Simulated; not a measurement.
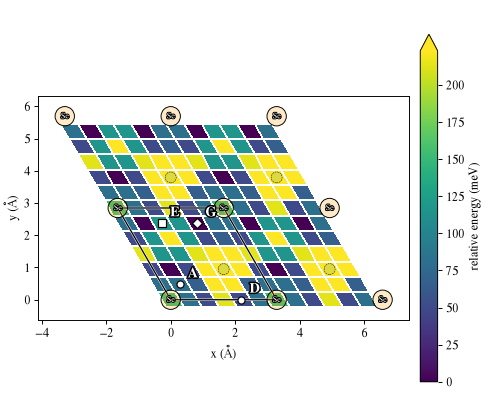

F on a two-dimensional sheet of WSe₂ of the 1H type (3 atoms of substrate and one adsorbate in a 1 × 1 cell). F is moved over the surface cell; relaxed at each place: the height of the adsorbate's atoms; substrate rigid; the origin of the map has the adsorbate above Se2. Places are given modulo a cell vector. The map is drawn in real space over the plane of the surface. Grid: 6 × 6 points; 10 points were computed and 26 follow by symmetry. Energies: meV, counted from the lowest grid point. Energies and slopes of some neighbouring points disagree (a jump in structure or state, or too coarse a mesh). The magnetic moment jumps between some neighbouring points. With one adsorbate in each 1 × 1 cell, its nearest image is 3.3 Å away, so neighbouring adsorbates interact. Theory: DFT PBE+D3(BJ), scalar-relativistic, plane waves, PAW. Settings: cutoff 420 eV, k-mesh 9×9×1, gaussian smearing 0.05 eV, spin-polarised.

In the figure: one coloured cell a grid point, labelled circles for the atoms of the top layer and small ones for the second layer, the outline of one cell of the 2 × 2 shown, one colour for all values above the top of the scale, lettered points.

Question: Rank the lettered points by energy, lowest first.

Answer: G (0 meV), D (50 meV), A (81 meV), E (116 meV).

PAW datasets: the set soft_1.

Cost: the run behind this (4 atoms in its input) needed 24 min of wall time on one thread of Arm Neoverse V2. The command was `dft run input.yaml --threads 1 --pin off --max-ram 3072MiB --backend cpu --events-out ev --progress --plain --runs-dir out`. The host was shared with other jobs. The program was a development build.
